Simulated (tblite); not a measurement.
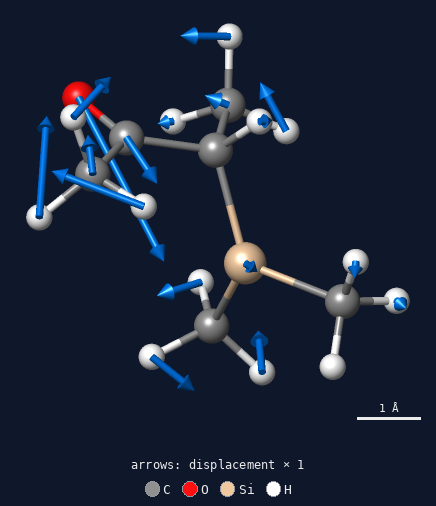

A relaxation of C6H13OSi (charge +1). The starting structure is drawn; blue arrows show the displacements, at their true length. The two geometries are superimposed by the best rigid fit.

A ball-and-stick model, seen from a free direction.

All numbers below come from tblite 0.8.0, GFN2-xTB geometry optimisation, gas phase. 

Atoms of which element are displaced furthest, and by how much?

Answer. Oxygen: up to 3.19 Å, against 1.89 Å for hydrogen.

Describe the change and its energy.

Answer. The atom that moves furthest after the best rigid fit is the O atom (3.19 Å). Largest moves by element: O 3.19 Å, H 1.89 Å, C 0.96 Å, Si 0.26 Å. Some distances before and after: O–Si 3.737 → 1.914 Å, C–Si 2.802 → 2.366 Å, C–Si 1.867 → 1.953 Å, C–O 1.205 → 1.254 Å. New bonds form: O–Si (3.74 → 1.91 Å). Among the angles between lasting bonds that change: C–C–Si 112.7° → 85.9°, C–C–Si 111.4° → 124.5°, O–C–C 120.4° → 108.9°. Among other motions, torsion angles change about C–C by about 165°, C–C by about 135°, C–Si by about 50°. Over 254 geometry steps the energy falls by 1.479 eV. Cost: 2.3 s on 1 thread of Arm Neoverse V1, with other jobs on the host.
